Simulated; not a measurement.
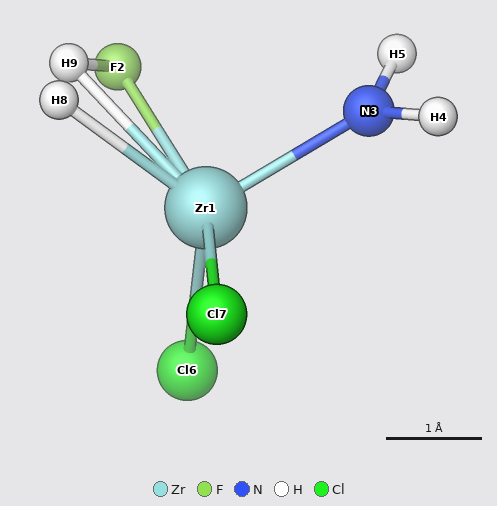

Figure 1. The structure as given in the input (ball-and-stick view, seen at a tilt; atoms are numbered from 1 in the order of the input). Sticks mark near contacts. Bond lengths as drawn: Cl–Zr 2.38 to 2.39 Å, F–H 1.09 Å, F–Zr 2.20 Å, H–N 1.01 Å, H–Zr 2.02 to 2.13 Å and N–Zr 1.99 Å.

# Molecular dynamics, with input and output: ZrNH$_{4}$Cl$_{2}$F (part 1 of 3)

ZrNH$_{4}$Cl$_{2}$F, computed with RHF/def2-SVP.

It belongs to a series of runs on one base structure; here: dynamics from the highest image of the converged band. Figures and captions count atoms from 1; the log counts them from 0 in places.

### The program's output
```
Engine: dft, aarch64-unknown-linux-gnu
Functional definition: HF
  exchange = exact_x
  correlation = 0
1213 factors; integrals over basis functions are off by at most 2.9e-4 eV
mean field evaluation 1: about -30513.0612 eV, gradient 4.6e1 eV
mean field evaluation 2: about -30513.1644 eV, gradient 4.6e1 eV
mean field evaluation 4: about -30518.1430 eV, gradient 2.9e0 eV
mean field evaluation 8: about -30518.1943 eV, gradient 2.5e-1 eV
mean field -30518.19467372 eV, -1121.5229682839 hartree, gradient 7.6e-5 eV, S^2 0.000000; 0 other end points of the search recorded, 0 dependent functions left out
the calculation of the forces begins
reference -30518.19467372 eV, -1121.5229682839 hartree; 33, 33 occupied and 82, 82 virtual orbitals, 1213 factors
md step     0: t =     0.00 fs  T =   100.0 K  F+E_penalty+E_count = -30518.19467372 eV  E_kin = 0.090482 eV  conserved = -30518.10419172 eV  (39 SCF iters)
these checks for a lower state are left out or cut short: starts, cluster_reference, orbital_swaps, neighbouring_geometries, increment
1213 factors; integrals over basis functions are off by at most 2.9e-4 eV
mean field evaluation 16: about -30518.1923 eV, gradient 1.2e-3 eV
mean field -30518.19227543 eV, -1121.5228801485 hartree, gradient 5.2e-5 eV, S^2 0.000000; 0 other end points of the search recorded, 0 dependent functions left out
the calculation of the forces begins
reference -30518.19227543 eV, -1121.5228801485 hartree; 33, 33 occupied and 82, 82 virtual orbitals, 1213 factors
md step     1: t =     0.50 fs  T =    97.4 K  F+E_penalty+E_count = -30518.19227543 eV  E_kin = 0.088137 eV  conserved = -30518.10413795 eV  (30 SCF iters)
[... from here on the SCF iterations and repeated set-up lines of each step are left out, up to the last step ...]
md step     2: t =     1.00 fs  T =    90.8 K  F+E_penalty+E_count = -30518.18613025 eV  E_kin = 0.082162 eV  conserved = -30518.10396823 eV  (30 SCF iters)
md step     3: t =     1.50 fs  T =    83.1 K  F+E_penalty+E_count = -30518.17891246 eV  E_kin = 0.075148 eV  conserved = -30518.10376404 eV  (30 SCF iters)
md step     4: t =     2.00 fs  T =    77.5 K  F+E_penalty+E_count = -30518.17379078 eV  E_kin = 0.070155 eV  conserved = -30518.10363611 eV  (30 SCF iters)
md step     5: t =     2.50 fs  T =    76.4 K  F+E_penalty+E_count = -30518.17274261 eV  E_kin = 0.069087 eV  conserved = -30518.10365521 eV  (29 SCF iters)
md step     6: t =     3.00 fs  T =    79.2 K  F+E_penalty+E_count = -30518.17548766 eV  E_kin = 0.071684 eV  conserved = -30518.10380322 eV  (29 SCF iters)
md step     7: t =     3.50 fs  T =    83.7 K  F+E_penalty+E_count = -30518.17975766 eV  E_kin = 0.075770 eV  conserved = -30518.10398732 eV  (30 SCF iters)
md step     8: t =     4.00 fs  T =    86.9 K  F+E_penalty+E_count = -30518.18269712 eV  E_kin = 0.078593 eV  conserved = -30518.10410403 eV  (30 SCF iters)
md step     9: t =     4.50 fs  T =    86.6 K  F+E_penalty+E_count = -30518.18245138 eV  E_kin = 0.078352 eV  conserved = -30518.10409901 eV  (30 SCF iters)
md step    10: t =     5.00 fs  T =    82.9 K  F+E_penalty+E_count = -30518.17903148 eV  E_kin = 0.075046 eV  conserved = -30518.10398538 eV  (30 SCF iters)
md step    11: t =     5.50 fs  T =    77.7 K  F+E_penalty+E_count = -30518.17414866 eV  E_kin = 0.070326 eV  conserved = -30518.10382289 eV  (30 SCF iters)
md step    12: t =     6.00 fs  T =    73.6 K  F+E_penalty+E_count = -30518.17030640 eV  E_kin = 0.066623 eV  conserved = -30518.10368339 eV  (29 SCF iters)
md step    13: t =     6.50 fs  T =    73.0 K  F+E_penalty+E_count = -30518.16967510 eV  E_kin = 0.066053 eV  conserved = -30518.10362260 eV  (29 SCF iters)
md step    14: t =     7.00 fs  T =    76.9 K  F+E_penalty+E_count = -30518.17320378 eV  E_kin = 0.069540 eV  conserved = -30518.10366427 eV  (29 SCF iters)
md step    15: t =     7.50 fs  T =    84.5 K  F+E_penalty+E_count = -30518.18023835 eV  E_kin = 0.076444 eV  conserved = -30518.10379458 eV  (30 SCF iters)
md step    16: t =     8.00 fs  T =    93.7 K  F+E_penalty+E_count = -30518.18874488 eV  E_kin = 0.084780 eV  conserved = -30518.10396465 eV  (30 SCF iters)
md step    17: t =     8.50 fs  T =   101.7 K  F+E_penalty+E_count = -30518.19609004 eV  E_kin = 0.091986 eV  conserved = -30518.10410364 eV  (30 SCF iters)
md step    18: t =     9.00 fs  T =   106.1 K  F+E_penalty+E_count = -30518.20016142 eV  E_kin = 0.096018 eV  conserved = -30518.10414323 eV  (30 SCF iters)
md step    19: t =     9.50 fs  T =   106.5 K  F+E_penalty+E_count = -30518.20041735 eV  E_kin = 0.096365 eV  conserved = -30518.10405283 eV  (29 SCF iters)
md step    20: t =    10.00 fs  T =   104.4 K  F+E_penalty+E_count = -30518.19832213 eV  E_kin = 0.094453 eV  conserved = -30518.10386864 eV  (30 SCF iters)
md step    21: t =    10.50 fs  T =   102.9 K  F+E_penalty+E_count = -30518.19675594 eV  E_kin = 0.093068 eV  conserved = -30518.10368775 eV  (29 SCF iters)
md step    22: t =    11.00 fs  T =   104.9 K  F+E_penalty+E_count = -30518.19851722 eV  E_kin = 0.094900 eV  conserved = -30518.10361675 eV  (29 SCF iters)
md step    23: t =    11.50 fs  T =   111.6 K  F+E_penalty+E_count = -30518.20470870 eV  E_kin = 0.101007 eV  conserved = -30518.10370184 eV  (29 SCF iters)
md step    24: t =    12.00 fs  T =   121.7 K  F+E_penalty+E_count = -30518.21404301 eV  E_kin = 0.110147 eV  conserved = -30518.10389612 eV  (38 SCF iters)
md step    25: t =    12.50 fs  T =   132.0 K  F+E_penalty+E_count = -30518.22354782 eV  E_kin = 0.119456 eV  conserved = -30518.10409230 eV  (40 SCF iters)
md step    26: t =    13.00 fs  T =   139.3 K  F+E_penalty+E_count = -30518.23019284 eV  E_kin = 0.126002 eV  conserved = -30518.10419119 eV  (37 SCF iters)
md step    27: t =    13.50 fs  T =   141.8 K  F+E_penalty+E_count = -30518.23241977 eV  E_kin = 0.128267 eV  conserved = -30518.10415284 eV  (38 SCF iters)
md step    28: t =    14.00 fs  T =   140.1 K  F+E_penalty+E_count = -30518.23078649 eV  E_kin = 0.126782 eV  conserved = -30518.10400460 eV  (38 SCF iters)
md step    29: t =    14.50 fs  T =   136.8 K  F+E_penalty+E_count = -30518.22756953 eV  E_kin = 0.123752 eV  conserved = -30518.10381704 eV  (37 SCF iters)
md step    30: t =    15.00 fs  T =   134.8 K  F+E_penalty+E_count = -30518.22567430 eV  E_kin = 0.122004 eV  conserved = -30518.10367019 eV  (29 SCF iters)
md step    31: t =    15.50 fs  T =   136.8 K  F+E_penalty+E_count = -30518.22738014 eV  E_kin = 0.123756 eV  conserved = -30518.10362414 eV  (28 SCF iters)
md step    32: t =    16.00 fs  T =   143.3 K  F+E_penalty+E_count = -30518.23339409 eV  E_kin = 0.129695 eV  conserved = -30518.10369913 eV  (30 SCF iters)
md step    33: t =    16.50 fs  T =   153.3 K  F+E_penalty+E_count = -30518.24253765 eV  E_kin = 0.138670 eV  conserved = -30518.10386773 eV  (30 SCF iters)
md step    34: t =    17.00 fs  T =   163.7 K  F+E_penalty+E_count = -30518.25219255 eV  E_kin = 0.148132 eV  conserved = -30518.10406088 eV  (30 SCF iters)
md step    35: t =    17.50 fs  T =   171.5 K  F+E_penalty+E_count = -30518.25939269 eV  E_kin = 0.155201 eV  conserved = -30518.10419126 eV  (29 SCF iters)
md step    36: t =    18.00 fs  T =   174.6 K  F+E_penalty+E_count = -30518.26218613 eV  E_kin = 0.157997 eV  conserved = -30518.10418958 eV  (28 SCF iters)
md step    37: t =    18.50 fs  T =   173.1 K  F+E_penalty+E_count = -30518.26068728 eV  E_kin = 0.156643 eV  conserved = -30518.10404381 eV  (30 SCF iters)
md step    38: t =    19.00 fs  T =   169.5 K  F+E_penalty+E_count = -30518.25722200 eV  E_kin = 0.153403 eV  conserved = -30518.10381909 eV  (30 SCF iters)
md step    39: t =    19.50 fs  T =   167.6 K  F+E_penalty+E_count = -30518.25529507 eV  E_kin = 0.151661 eV  conserved = -30518.10363364 eV  (30 SCF iters)
md step    40: t =    20.00 fs  T =   170.4 K  F+E_penalty+E_count = -30518.25777290 eV  E_kin = 0.154180 eV  conserved = -30518.10359266 eV  (30 SCF iters)
md step    41: t =    20.50 fs  T =   178.6 K  F+E_penalty+E_count = -30518.26528700 eV  E_kin = 0.161566 eV  conserved = -30518.10372071 eV  (29 SCF iters)
md step    42: t =    21.00 fs  T =   190.0 K  F+E_penalty+E_count = -30518.27586296 eV  E_kin = 0.171917 eV  conserved = -30518.10394591 eV  (30 SCF iters)
md step    43: t =    21.50 fs  T =   201.0 K  F+E_penalty+E_count = -30518.28601346 eV  E_kin = 0.181867 eV  conserved = -30518.10414658 eV  (30 SCF iters)
md step    44: t =    22.00 fs  T =   208.2 K  F+E_penalty+E_count = -30518.29260003 eV  E_kin = 0.188377 eV  conserved = -30518.10422288 eV  (37 SCF iters)
md step    45: t =    22.50 fs  T =   210.3 K  F+E_penalty+E_count = -30518.29438522 eV  E_kin = 0.190241 eV  conserved = -30518.10414460 eV  (29 SCF iters)
md step    46: t =    23.00 fs  T =   208.4 K  F+E_penalty+E_count = -30518.29252699 eV  E_kin = 0.188570 eV  conserved = -30518.10395661 eV  (30 SCF iters)
md step    47: t =    23.50 fs  T =   205.7 K  F+E_penalty+E_count = -30518.28990075 eV  E_kin = 0.186149 eV  conserved = -30518.10375167 eV  (30 SCF iters)
md step    48: t =    24.00 fs  T =   205.6 K  F+E_penalty+E_count = -30518.28966688 eV  E_kin = 0.186041 eV  conserved = -30518.10362549 eV  (29 SCF iters)
md step    49: t =    24.50 fs  T =   210.2 K  F+E_penalty+E_count = -30518.29378211 eV  E_kin = 0.190148 eV  conserved = -30518.10363378 eV  (27 SCF iters)
md step    50: t =    25.00 fs  T =   219.2 K  F+E_penalty+E_count = -30518.30212830 eV  E_kin = 0.198359 eV  conserved = -30518.10376933 eV  (28 SCF iters)
md step    51: t =    25.50 fs  T =   230.6 K  F+E_penalty+E_count = -30518.31261890 eV  E_kin = 0.208650 eV  conserved = -30518.10396889 eV  (40 SCF iters)
md step    52: t =    26.00 fs  T =   241.0 K  F+E_penalty+E_count = -30518.32218357 eV  E_kin = 0.218041 eV  conserved = -30518.10414265 eV  (29 SCF iters)
md step    53: t =    26.50 fs  T =   247.5 K  F+E_penalty+E_count = -30518.32817383 eV  E_kin = 0.223963 eV  conserved = -30518.10421079 eV  (29 SCF iters)
md step    54: t =    27.00 fs  T =   249.2 K  F+E_penalty+E_count = -30518.32960421 eV  E_kin = 0.225467 eV  conserved = -30518.10413678 eV  (30 SCF iters)
md step    55: t =    27.50 fs  T =   247.3 K  F+E_penalty+E_count = -30518.32769637 eV  E_kin = 0.223746 eV  conserved = -30518.10395023 eV  (30 SCF iters)
md step    56: t =    28.00 fs  T =   245.0 K  F+E_penalty+E_count = -30518.32538733 eV  E_kin = 0.221643 eV  conserved = -30518.10374418 eV  (29 SCF iters)
md step    57: t =    28.50 fs  T =   245.6 K  F+E_penalty+E_count = -30518.32587639 eV  E_kin = 0.222244 eV  conserved = -30518.10363235 eV  (30 SCF iters)
md step    58: t =    29.00 fs  T =   251.1 K  F+E_penalty+E_count = -30518.33087750 eV  E_kin = 0.227194 eV  conserved = -30518.10368306 eV  (28 SCF iters)
md step    59: t =    29.50 fs  T =   260.5 K  F+E_penalty+E_count = -30518.33960111 eV  E_kin = 0.235733 eV  conserved = -30518.10386854 eV  (30 SCF iters)
md step    60: t =    30.00 fs  T =   270.9 K  F+E_penalty+E_count = -30518.34918476 eV  E_kin = 0.245105 eV  conserved = -30518.10408022 eV  (30 SCF iters)
md step    61: t =    30.50 fs  T =   278.7 K  F+E_penalty+E_count = -30518.35634205 eV  E_kin = 0.252142 eV  conserved = -30518.10419974 eV  (30 SCF iters)
md step    62: t =    31.00 fs  T =   281.8 K  F+E_penalty+E_count = -30518.35917078 eV  E_kin = 0.254999 eV  conserved = -30518.10417212 eV  (30 SCF iters)
md step    63: t =    31.50 fs  T =   280.7 K  F+E_penalty+E_count = -30518.35801404 eV  E_kin = 0.253984 eV  conserved = -30518.10403028 eV  (30 SCF iters)
md step    64: t =    32.00 fs  T =   277.5 K  F+E_penalty+E_count = -30518.35499193 eV  E_kin = 0.251131 eV  conserved = -30518.10386100 eV  (30 SCF iters)
md step    65: t =    32.50 fs  T =   275.1 K  F+E_penalty+E_count = -30518.35269831 eV  E_kin = 0.248953 eV  conserved = -30518.10374509 eV  (30 SCF iters)
md step    66: t =    33.00 fs  T =   275.4 K  F+E_penalty+E_count = -30518.35294842 eV  E_kin = 0.249229 eV  conserved = -30518.10371893 eV  (29 SCF iters)
md step    67: t =    33.50 fs  T =   279.0 K  F+E_penalty+E_count = -30518.35618081 eV  E_kin = 0.252407 eV  conserved = -30518.10377419 eV  (29 SCF iters)
md step    68: t =    34.00 fs  T =   284.8 K  F+E_penalty+E_count = -30518.36155229 eV  E_kin = 0.257673 eV  conserved = -30518.10387939 eV  (29 SCF iters)
md step    69: t =    34.50 fs  T =   291.1 K  F+E_penalty+E_count = -30518.36742428 eV  E_kin = 0.263428 eV  conserved = -30518.10399677 eV  (30 SCF iters)
md step    70: t =    35.00 fs  T =   296.1 K  F+E_penalty+E_count = -30518.37197676 eV  E_kin = 0.267890 eV  conserved = -30518.10408673 eV  (30 SCF iters)
md step    71: t =    35.50 fs  T =   298.1 K  F+E_penalty+E_count = -30518.37384842 eV  E_kin = 0.269736 eV  conserved = -30518.10411216 eV  (30 SCF iters)
md step    72: t =    36.00 fs  T =   296.9 K  F+E_penalty+E_count = -30518.37270848 eV  E_kin = 0.268654 eV  conserved = -30518.10405408 eV  (30 SCF iters)
md step    73: t =    36.50 fs  T =   293.5 K  F+E_penalty+E_count = -30518.36952146 eV  E_kin = 0.265591 eV  conserved = -30518.10393087 eV  (30 SCF iters)
md step    74: t =    37.00 fs  T =   290.0 K  F+E_penalty+E_count = -30518.36622618 eV  E_kin = 0.262424 eV  conserved = -30518.10380220 eV  (30 SCF iters)
md step    75: t =    37.50 fs  T =   288.5 K  F+E_penalty+E_count = -30518.36481552 eV  E_kin = 0.261078 eV  conserved = -30518.10373800 eV  (30 SCF iters)
md step    76: t =    38.00 fs  T =   290.1 K  F+E_penalty+E_count = -30518.36628471 eV  E_kin = 0.262513 eV  conserved = -30518.10377153 eV  (30 SCF iters)
md step    77: t =    38.50 fs  T =   294.3 K  F+E_penalty+E_count = -30518.37013088 eV  E_kin = 0.266253 eV  conserved = -30518.10387771 eV  (30 SCF iters)
md step    78: t =    39.00 fs  T =   299.2 K  F+E_penalty+E_count = -30518.37471835 eV  E_kin = 0.270722 eV  conserved = -30518.10399664 eV  (40 SCF iters)
md step    79: t =    39.50 fs  T =   302.9 K  F+E_penalty+E_count = -30518.37817496 eV  E_kin = 0.274099 eV  conserved = -30518.10407618 eV  (30 SCF iters)
md step    80: t =    40.00 fs  T =   304.1 K  F+E_penalty+E_count = -30518.37920623 eV  E_kin = 0.275114 eV  conserved = -30518.10409235 eV  (29 SCF iters)
md step    81: t =    40.50 fs  T =   302.2 K  F+E_penalty+E_count = -30518.37750029 eV  E_kin = 0.273456 eV  conserved = -30518.10404442 eV  (30 SCF iters)
md step    82: t =    41.00 fs  T =   298.2 K  F+E_penalty+E_count = -30518.37376784 eV  E_kin = 0.269822 eV  conserved = -30518.10394601 eV  (30 SCF iters)
md step    83: t =    41.50 fs  T =   293.7 K  F+E_penalty+E_count = -30518.36952779 eV  E_kin = 0.265701 eV  conserved = -30518.10382629 eV  (30 SCF iters)
md step    84: t =    42.00 fs  T =   290.6 K  F+E_penalty+E_count = -30518.36663466 eV  E_kin = 0.262905 eV  conserved = -30518.10372976 eV  (29 SCF iters)
md step    85: t =    42.50 fs  T =   290.5 K  F+E_penalty+E_count = -30518.36657508 eV  E_kin = 0.262873 eV  conserved = -30518.10370236 eV  (29 SCF iters)
md step    86: t =    43.00 fs  T =   294.0 K  F+E_penalty+E_count = -30518.36975492 eV  E_kin = 0.265987 eV  conserved = -30518.10376841 eV  (30 SCF iters)
md step    87: t =    43.50 fs  T =   299.8 K  F+E_penalty+E_count = -30518.37513361 eV  E_kin = 0.271222 eV  conserved = -30518.10391172 eV  (30 SCF iters)
md step    88: t =    44.00 fs  T =   305.5 K  F+E_penalty+E_count = -30518.38049371 eV  E_kin = 0.276420 eV  conserved = -30518.10407323 eV  (30 SCF iters)
md step    89: t =    44.50 fs  T =   308.6 K  F+E_penalty+E_count = -30518.38337126 eV  E_kin = 0.279200 eV  conserved = -30518.10417136 eV  (30 SCF iters)
md step    90: t =    45.00 fs  T =   307.4 K  F+E_penalty+E_count = -30518.38231560 eV  E_kin = 0.278173 eV  conserved = -30518.10414233 eV  (30 SCF iters)
md step    91: t =    45.50 fs  T =   302.7 K  F+E_penalty+E_count = -30518.37784844 eV  E_kin = 0.273865 eV  conserved = -30518.10398370 eV  (29 SCF iters)
md step    92: t =    46.00 fs  T =   297.0 K  F+E_penalty+E_count = -30518.37246734 eV  E_kin = 0.268696 eV  conserved = -30518.10377102 eV  (30 SCF iters)
md step    93: t =    46.50 fs  T =   293.8 K  F+E_penalty+E_count = -30518.36946476 eV  E_kin = 0.265840 eV  conserved = -30518.10362473 eV  (29 SCF iters)
md step    94: t =    47.00 fs  T =   295.6 K  F+E_penalty+E_count = -30518.37108893 eV  E_kin = 0.267453 eV  conserved = -30518.10363630 eV  (29 SCF iters)
md step    95: t =    47.50 fs  T =   302.1 K  F+E_penalty+E_count = -30518.37715442 eV  E_kin = 0.273349 eV  conserved = -30518.10380568 eV  (29 SCF iters)
md step    96: t =    48.00 fs  T =   310.6 K  F+E_penalty+E_count = -30518.38504562 eV  E_kin = 0.281008 eV  conserved = -30518.10403726 eV  (30 SCF iters)
md step    97: t =    48.50 fs  T =   317.2 K  F+E_penalty+E_count = -30518.39116711 eV  E_kin = 0.286965 eV  conserved = -30518.10420200 eV  (30 SCF iters)
md step    98: t =    49.00 fs  T =   319.1 K  F+E_penalty+E_count = -30518.39292597 eV  E_kin = 0.288711 eV  conserved = -30518.10421477 eV  (30 SCF iters)
md step    99: t =    49.50 fs  T =   316.1 K  F+E_penalty+E_count = -30518.39006210 eV  E_kin = 0.285985 eV  conserved = -30518.10407670 eV  (29 SCF iters)
md step   100: t =    50.00 fs  T =   310.3 K  F+E_penalty+E_count = -30518.38466555 eV  E_kin = 0.280803 eV  conserved = -30518.10386256 eV  (30 SCF iters)
md step   101: t =    50.50 fs  T =   305.4 K  F+E_penalty+E_count = -30518.38003958 eV  E_kin = 0.276364 eV  conserved = -30518.10367543 eV  (30 SCF iters)
md step   102: t =    51.00 fs  T =   304.5 K  F+E_penalty+E_count = -30518.37909353 eV  E_kin = 0.275494 eV  conserved = -30518.10359937 eV  (29 SCF iters)
md step   103: t =    51.50 fs  T =   308.7 K  F+E_penalty+E_count = -30518.38301358 eV  E_kin = 0.279346 eV  conserved = -30518.10366799 eV  (29 SCF iters)
md step   104: t =    52.00 fs  T =   317.1 K  F+E_penalty+E_count = -30518.39072807 eV  E_kin = 0.286875 eV  conserved = -30518.10385281 eV  (30 SCF iters)
md step   105: t =    52.50 fs  T =   326.4 K  F+E_penalty+E_count = -30518.39936234 eV  E_kin = 0.295291 eV  conserved = -30518.10407140 eV  (40 SCF iters)
md step   106: t =    53.00 fs  T =   333.0 K  F+E_penalty+E_count = -30518.40554159 eV  E_kin = 0.301324 eV  conserved = -30518.10421742 eV  (29 SCF iters)
md step   107: t =    53.50 fs  T =   334.7 K  F+E_penalty+E_count = -30518.40704920 eV  E_kin = 0.302840 eV  conserved = -30518.10420928 eV  (30 SCF iters)
md step   108: t =    54.00 fs  T =   331.6 K  F+E_penalty+E_count = -30518.40406447 eV  E_kin = 0.300023 eV  conserved = -30518.10404151 eV  (30 SCF iters)
md step   109: t =    54.50 fs  T =   326.5 K  F+E_penalty+E_count = -30518.39921028 eV  E_kin = 0.295409 eV  conserved = -30518.10380177 eV  (30 SCF iters)
md step   110: t =    55.00 fs  T =   323.3 K  F+E_penalty+E_count = -30518.39618254 eV  E_kin = 0.292554 eV  conserved = -30518.10362842 eV  (29 SCF iters)
md step   111: t =    55.50 fs  T =   324.9 K  F+E_penalty+E_count = -30518.39764360 eV  E_kin = 0.294021 eV  conserved = -30518.10362257 eV  (28 SCF iters)
md step   112: t =    56.00 fs  T =   331.5 K  F+E_penalty+E_count = -30518.40369418 eV  E_kin = 0.299913 eV  conserved = -30518.10378086 eV  (29 SCF iters)
```

Timing: the run behind this (9 atoms in its input) took 6.2 min of wall time on 2 threads of Arm Neoverse V1, with a peak memory of 0.26 GiB. Launch command: `dft run input.yaml --threads 2 --pin off --max-ram 3072MiB --backend cpu --events-out ev --progress --plain --runs-dir out`. The host was shared with other jobs. The program was a development build.
